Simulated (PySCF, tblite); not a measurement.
# SiBrF3: bond homolysis

Wanted: bond homolysis for SiBrF3 (`F[Si](F)(F)Br`).

Programs: tblite 0.8.0 and PySCF 2.14.0, with routines of our own; each step states its level. All values are computed. Atoms count from 0.

## Step 1: The starting structure

5 atoms, charge 0, multiplicity 1; geometry from: start built from the parent or by distance geometry.

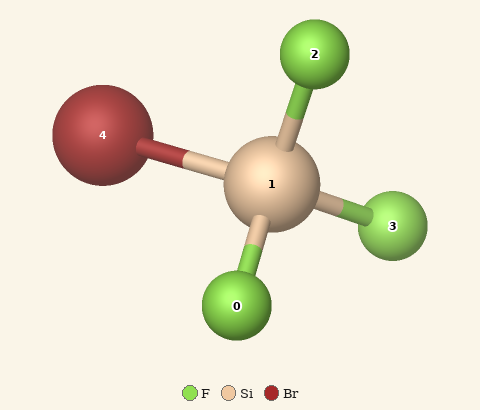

The starting geometry (fluorine green, silicon light orange, bromine red).

## Step 2: Optimising the geometry with GFN2-xTB

The job: settings as JSON, then the geometry in Å.

```
{"job": {"kind": "relax", "xc": "GFN2-xTB", "basis": "xTB"}, "charge": 0, "multiplicity": 1}
F     -0.738200     1.540300    -0.151300
Si    -0.123500     0.015200     0.000200
F     -0.692700    -0.750600     1.406400
F     -0.571700    -0.893600    -1.345300
Br     2.143300     0.094500     0.055600
```

Started as:

```bash
$ OMP_NUM_THREADS=1 python redox_run.py task.json out
```

The driver reads the jobs from task.json and runs them one after another.

Output:

```text
step      E/eV     max force
  0    -549.79024    3.115
  1    -550.14329    2.316
  2    -550.28234    3.312
  3    -550.46702    0.709
  4    -550.48290    0.237
  5    -550.48493    0.163
  6    -550.48623    0.181
  7    -550.48946    0.124
  8    -550.49019    0.051
  9    -550.49030    0.016
 10    -550.49031    0.010
 11    -550.49032    0.011
 12    -550.49033    0.013
 13    -550.49034    0.009
```

Hardware: 1 thread of Arm Neoverse N1, shared host.

Along the way:

```csv
step,energy from step 0 (eV),largest force (eV/Å)
0,0.0000,3.1148
1,-0.3530,2.3163
2,-0.4921,3.3115
3,-0.6768,0.7088
4,-0.6927,0.2367
5,-0.6947,0.1627
6,-0.6960,0.1807
7,-0.6992,0.1244
8,-0.6999,0.0514
9,-0.7001,0.0156
10,-0.7001,0.0100
11,-0.7001,0.0107
12,-0.7001,0.0132
13,-0.7001,0.0086
```

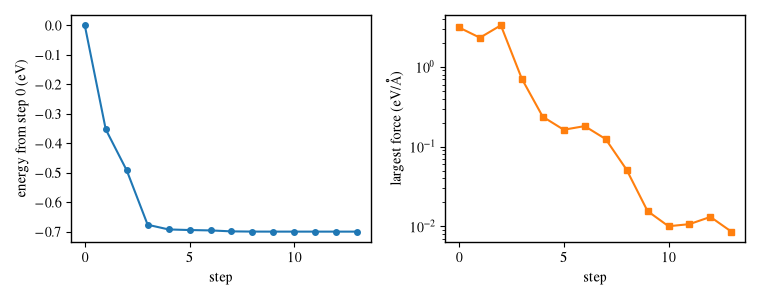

Energy and force, step by step.

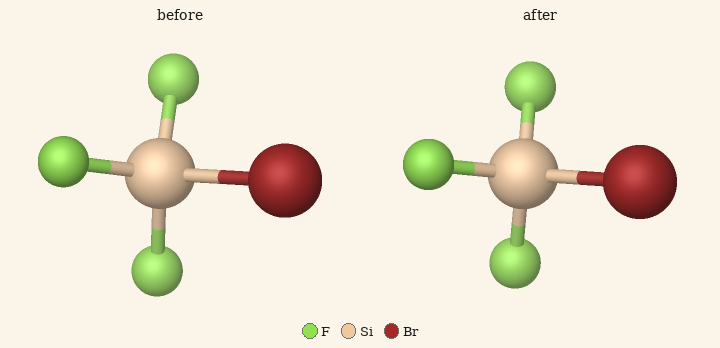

Before and after, at one scale.

Distances of close pairs at the start and the end, largest changes first:

```csv
bond,before (Å),after (Å),change (Å)
Si1–Br4,2.269,2.139,-0.130
Si1–F2,1.699,1.573,-0.127
Si1–F3,1.684,1.573,-0.112
F0–Si1,1.651,1.572,-0.079
```

The next job starts from the end point, and lists it.

## Step 3: Vibrational analysis with GFN2-xTB

The job: settings as JSON, then the geometry in Å.

```
{"job": {"kind": "ir", "xc": "GFN2-xTB", "basis": "xTB"}, "charge": 0, "multiplicity": 1}
F     -0.721557     1.426415    -0.125051
Si    -0.074691    -0.002178    -0.009402
F     -0.671214    -0.676384     1.280098
F     -0.576017    -0.837314    -1.244007
Br     2.060723     0.095166     0.063992
```

Output:

```text
mode    cm-1     km/mol
  1     144.8      3.58
  2     145.3      3.61
  3     226.7    100.12
  4     237.8     55.18
  5     238.0     55.18
  6     503.3     57.58
  7     870.6    232.95
  8     977.4    262.19
  9     977.4    261.98
ZPE 25.847  H(298)-E 44.148  G(298)-E -54.237 kJ/mol  S 329.99 J/(mol K)
```

Hardware: 1 thread of Arm Neoverse N1, shared host.

The strongest bands and the atoms that carry them (share of the mass-weighted mode):

```csv
cm⁻¹,km/mol,atoms
145,3.6,"F3 40 %, F2 37 %"
227,100.1,"Br4 29 %, F3 23 %, F2 23 %, F0 23 %"
238,55.2,"F3 31 %, F2 29 %, Si1 24 %, F0 15 %"
238,55.2,"F0 35 %, Si1 24 %, F2 21 %, F3 19 %"
503,57.6,"Si1 46 %, Br4 22 %, F0 11 %, F2 11 %"
871,232.9,"Si1 35 %, F2 22 %, F3 22 %, F0 21 %"
977,262.2,"Si1 48 %, F2 34 %, F0 13 %"
977,262.0,"Si1 48 %, F3 30 %, F0 22 %"
```

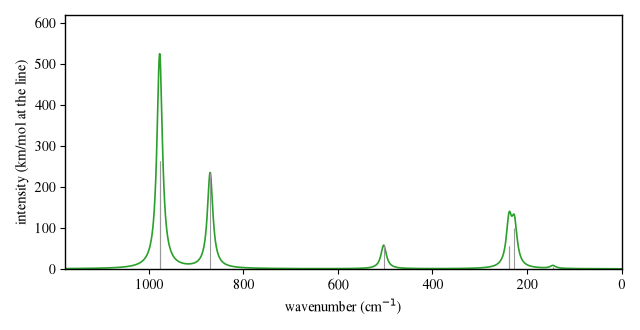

The infrared spectrum from these modes, unscaled. Lines are broadened to a width of 14 cm⁻¹ (Lorentzian).

## Step 4: Optimising the geometry at PBE0-D3(BJ)/def2-SVP

The job: settings as JSON, then the geometry in Å.

```
{"job": {"xc": "PBE0", "basis": "def2-SVP", "d3": "d3bj", "grid": 1, "kind": "geom"}, "charge": 0, "multiplicity": 1}
F     -0.721557     1.426415    -0.125051
Si    -0.074691    -0.002178    -0.009402
F     -0.671214    -0.676384     1.280098
F     -0.576017    -0.837314    -1.244007
Br     2.060723     0.095166     0.063992
```

Output:

```text
step   0  E = -3162.06820126  max force = 0.018546
step   1  E = -3162.06968838  max force = 0.002558
step   2  E = -3162.06977762  max force = 0.001889
step   3  E = -3162.06979592  max force = 0.000129
step   4  E = -3162.06980551  max force = 0.000515
step   5  E = -3162.06980498  max force = 0.003825
step   6  E = -3162.06985028  max force = 0.002391
step   7  E = -3162.06987377  max force = 0.000220
step   8  E = -3162.06987440  max force = 0.000142
optimisation converged
```

It took 48 s on 1 thread of Arm Neoverse N1, shared host.

Step by step:

```csv
step,energy from step 0 (eV),largest force component (eV/Å)
0,0.0000,0.9537
1,-0.0405,0.1315
2,-0.0429,0.0971
3,-0.0434,0.0066
4,-0.0437,0.0265
5,-0.0436,0.1967
6,-0.0449,0.1230
7,-0.0455,0.0113
8,-0.0455,0.0073
```

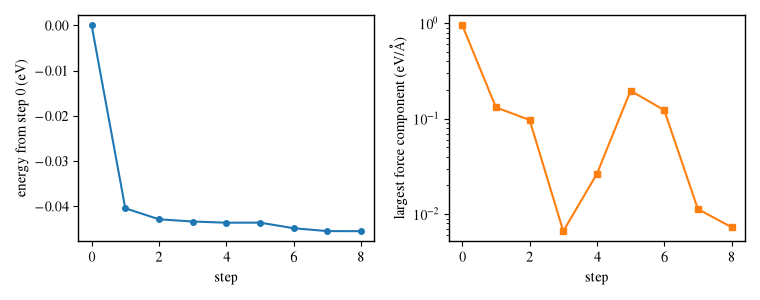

Energy and largest force along the relaxation.

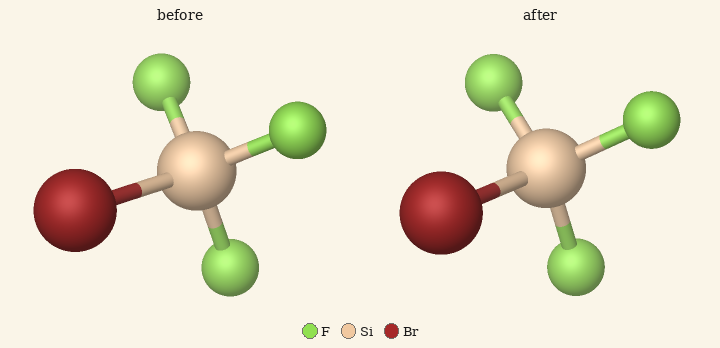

The geometry before (left) and after (right).

Close pairs (by a distance rule), those that changed most:

```csv
bond,before (Å),after (Å),change (Å)
Si1–Br4,2.139,2.165,+0.026
Si1–F3,1.573,1.594,+0.021
F0–Si1,1.572,1.593,+0.021
Si1–F2,1.573,1.593,+0.021
```

The final coordinates are the input of the step that follows.

```csv
at the end point,value
point group (found at 0.08 Å tolerance),C3v
"rotational constants (GHz, main isotopes)","3.994, 1.514, 1.513"
dipole moment (D),0.94
```

## Step 5: Harmonic vibrations (SiBrF₃): PBE0-D3(BJ)/def2-SVP

The job: settings as JSON, then the geometry in Å.

```
{"job": {"xc": "PBE0", "basis": "def2-SVP", "d3": "d3bj", "grid": 2, "kind": "hessian"}, "charge": 0, "multiplicity": 1}
F     -0.896791     1.358162    -0.039165
Si    -0.088986    -0.014793    -0.003208
F     -0.478666    -0.780538     1.338757
F     -0.560962    -0.902968    -1.239298
Br     2.043581     0.345984    -0.093385
```

Output:

```text
coarse grid: 29648 points
cycle   1  E = -3161.9392550508  dE = -5.061e-01  |g| = 8.635e-01  |ddm| = 2.521e+00
cycle   2  E = -3161.8045152353  dE =  1.347e-01  |g| = 1.266e+00  |ddm| = 1.521e+00
cycle   3  E = -3162.0696479844  dE = -2.651e-01  |g| = 3.203e-02  |ddm| = 8.876e-01
cycle   4  E = -3162.0698212275  dE = -1.732e-04  |g| = 1.417e-02  |ddm| = 5.323e-02
cycle   5  E = -3162.0698710632  dE = -4.984e-05  |g| = 4.430e-03  |ddm| = 2.148e-02
cycle   6  E = -3162.0698743916  dE = -3.328e-06  |g| = 1.409e-04  |ddm| = 3.763e-03
final grid: 59816 points
cycle   7  E = -3162.0697116445  dE = -2.143e-08  |g| = 1.136e-04  |ddm| = 4.158e-04
cycle   8  E = -3162.0697116441  dE =  4.152e-10  |g| = 1.188e-04  |ddm| = 2.098e-04
cycle   9  E = -3162.0697116470  dE = -2.963e-09  |g| = 1.562e-05  |ddm| = 1.201e-04
cycle  10  E = -3162.0697116471  dE = -3.456e-11  |g| = 5.854e-06  |ddm| = 1.247e-05
converged SCF energy = -3162.0697116471

mode    cm-1
  1     189.0
  2     189.9
  3     281.5
  4     320.5
  5     321.0
  6     507.1
  7     866.2
  8    1014.3
  9    1014.8
ZPE 28.137  H(298)-E 45.242  G(298)-E -50.288 kJ/mol  S 320.41 J/(mol K)
```

Run time: 1.8 min. Hardware: 1 thread of Arm Neoverse N1, shared host; peak memory 1.3 GiB.

Zero-point energy 28.14 kJ/mol (xTB gave 25.85).

## Step 6: Single point (SiBrF3): M06-2X/def2-TZVP

Geometry: PBE0-D3(BJ)/def2-SVP.

The job: settings as JSON, then the geometry in Å.

```
{"job": {"kind": "sp", "xc": "M06-2X", "basis": "def2-TZVP", "grid": 3}, "charge": 0, "multiplicity": 1}
F     -0.896791     1.358162    -0.039165
Si    -0.088986    -0.014793    -0.003208
F     -0.478666    -0.780538     1.338757
F     -0.560962    -0.902968    -1.239298
Br     2.043581     0.345984    -0.093385
```

Output:

```text
coarse grid: 29648 points
cycle   1  E = -3163.4104235743  dE = -5.660e-01  |g| = 7.729e-01  |ddm| = 2.266e+00
cycle   2  E = -3163.3855461181  dE =  2.488e-02  |g| = 9.314e-01  |ddm| = 8.556e-01
cycle   3  E = -3163.5081396501  dE = -1.226e-01  |g| = 4.566e-02  |ddm| = 4.322e-01
cycle   4  E = -3163.5083883004  dE = -2.487e-04  |g| = 1.177e-02  |ddm| = 3.789e-02
cycle   5  E = -3163.5084104176  dE = -2.212e-05  |g| = 3.030e-03  |ddm| = 1.044e-02
cycle   6  E = -3163.5084126847  dE = -2.267e-06  |g| = 9.464e-04  |ddm| = 2.989e-03
final grid: 82392 points
cycle   7  E = -3163.5083346545  dE = -7.262e-06  |g| = 2.927e-03  |ddm| = 8.351e-03
cycle   8  E = -3163.5083346060  dE =  4.851e-08  |g| = 2.939e-03  |ddm| = 2.306e-03
cycle   9  E = -3163.5083357238  dE = -1.118e-06  |g| = 2.668e-04  |ddm| = 1.164e-03
cycle  10  E = -3163.5083357330  dE = -9.247e-09  |g| = 6.824e-05  |ddm| = 1.684e-04
converged SCF energy = -3163.5083357330
```

Wall time 17 s (1 thread of Arm Neoverse N1, shared host); peak memory 0.72 GiB.

## Step 7: Relaxing the molecule with GFN2-xTB

This step treats SiF₃ radical, labelled `F[Si](F)F` (the label fixes atoms and charge, not where charge and spin sit).

The job: settings as JSON, then the geometry in Å.

```
{"job": {"kind": "relax", "xc": "GFN2-xTB", "basis": "xTB"}, "charge": 0, "multiplicity": 2}
F     -0.880500     1.352000    -0.044400
Si    -0.099700    -0.006100    -0.026200
F     -0.461200    -0.788200     1.341900
F     -0.563500    -0.888300    -1.259900
```

Output:

```text
step      E/eV     max force
  0    -436.10290    1.519
  1    -436.13407    0.540
  2    -436.14474    0.458
  3    -436.16809    0.418
  4    -436.17304    0.236
  5    -436.17419    0.026
  6    -436.17421    0.014
  7    -436.17422    0.013
  8    -436.17425    0.018
  9    -436.17427    0.019
 10    -436.17429    0.009
```

Hardware: 1 thread of Arm Neoverse N1, shared host.

Step by step:

```csv
step,energy from step 0 (eV),largest force (eV/Å)
0,0.0000,1.5194
1,-0.0312,0.5401
2,-0.0418,0.4582
3,-0.0652,0.4180
4,-0.0701,0.2355
5,-0.0713,0.0258
6,-0.0713,0.0136
7,-0.0713,0.0135
8,-0.0713,0.0185
9,-0.0714,0.0194
10,-0.0714,0.0095
```

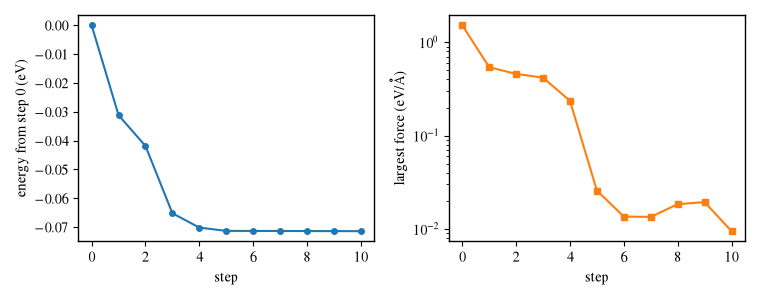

Energy and largest force along the relaxation.

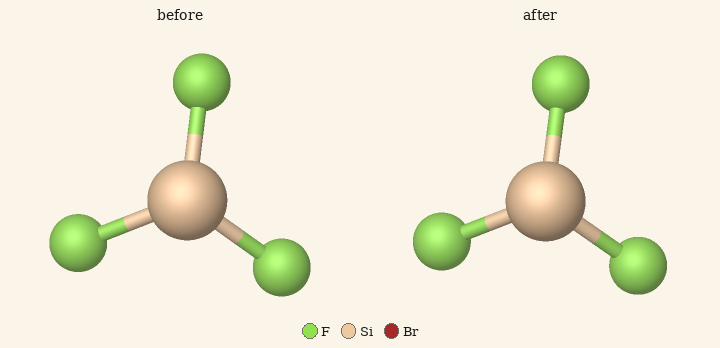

Before and after, at one scale.

Close pairs (by a distance rule), those that changed most:

```csv
bond,before (Å),after (Å),change (Å)
Si1–F2,1.617,1.591,-0.026
F0–Si1,1.567,1.590,+0.024
Si1–F3,1.586,1.590,+0.004
```

The next job starts from the end point, and lists it.

## Step 8: Vibrational analysis with GFN2-xTB

The job: settings as JSON, then the geometry in Å.

```
{"job": {"kind": "ir", "xc": "GFN2-xTB", "basis": "xTB"}, "charge": 0, "multiplicity": 2}
F     -0.903053     1.321049    -0.040225
Si    -0.021051    -0.002294    -0.019792
F     -0.490251    -0.771802     1.290817
F     -0.590582    -0.877544    -1.219422
```

Output:

```text
mode    cm-1     km/mol
  1     207.7     20.70
  2     207.8     20.69
  3     304.0     84.39
  4     814.8     61.93
  5     903.8    279.44
  6     904.2    279.46
ZPE 19.991  H(298)-E 34.353  G(298)-E -51.966 kJ/mol  S 289.52 J/(mol K)
```

Hardware: 1 thread of Arm Neoverse N1, shared host.

Which atoms move in the most intense modes:

```csv
cm⁻¹,km/mol,atoms
208,20.7,"F3 42 %, F0 26 %, F2 19 %, Si1 13 %"
208,20.7,"F2 39 %, F0 32 %, F3 16 %, Si1 13 %"
304,84.4,"Si1 40 %, F0 20 %, F3 20 %, F2 20 %"
815,61.9,"Si1 27 %, F2 24 %, F3 24 %, F0 24 %"
904,279.4,"Si1 47 %, F2 35 %, F0 11 %"
904,279.5,"Si1 47 %, F3 29 %, F0 25 %"
```

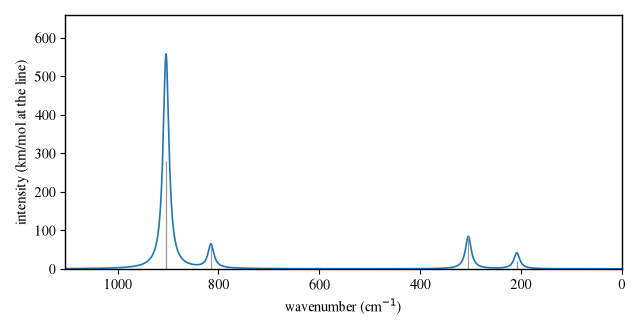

The infrared spectrum from these modes, unscaled. Lines are broadened to a width of 14 cm⁻¹ (Lorentzian).

## Step 9: Geometry optimisation at PBE0-D3(BJ)/def2-SVP

This step treats SiF3 radical, labelled `F[Si](F)F` (the label fixes atoms and charge, not where charge and spin sit).

The job: settings as JSON, then the geometry in Å.

```
{"job": {"xc": "PBE0", "basis": "def2-SVP", "d3": "d3bj", "grid": 1, "kind": "geom"}, "charge": 0, "multiplicity": 2}
F     -0.903053     1.321049    -0.040225
Si    -0.021051    -0.002294    -0.019792
F     -0.490251    -0.771802     1.290817
F     -0.590582    -0.877544    -1.219422
```

Output:

```text
step   0  E = -588.40529607  max force = 0.017542
step   1  E = -588.40652335  max force = 0.014997
step   2  E = -588.40788136  max force = 0.003738
step   3  E = -588.40791663  max force = 0.000285
step   4  E = -588.40792668  max force = 0.000487
step   5  E = -588.40793419  max force = 0.000391
optimisation converged
```

Run time: 16 s. Hardware: 1 thread of Arm Neoverse N1, shared host.

Relaxation path:

```csv
step,energy from step 0 (eV),largest force component (eV/Å)
0,0.0000,0.9020
1,-0.0334,0.7712
2,-0.0703,0.1922
3,-0.0713,0.0147
4,-0.0716,0.0250
5,-0.0718,0.0201
```

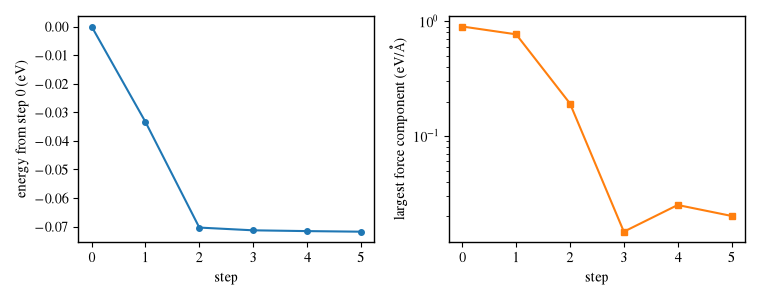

Energy and largest force along the relaxation.

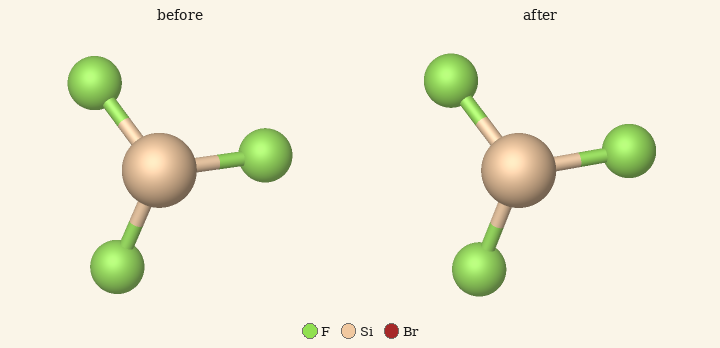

The geometry before (left) and after (right).

Close pairs (by a distance rule), those that changed most:

```csv
bond,before (Å),after (Å),change (Å)
Si1–F3,1.590,1.608,+0.017
F0–Si1,1.590,1.608,+0.017
Si1–F2,1.591,1.608,+0.017
```

The final coordinates are the input of the step that follows.

```csv
at the end point,value
point group (found at 0.08 Å tolerance),C3v
"rotational constants (GHz, main isotopes)","7.183, 7.176, 3.944"
dipole moment (D),1.41
⟨S²⟩,0.751
```

[end of part 1 of 3]
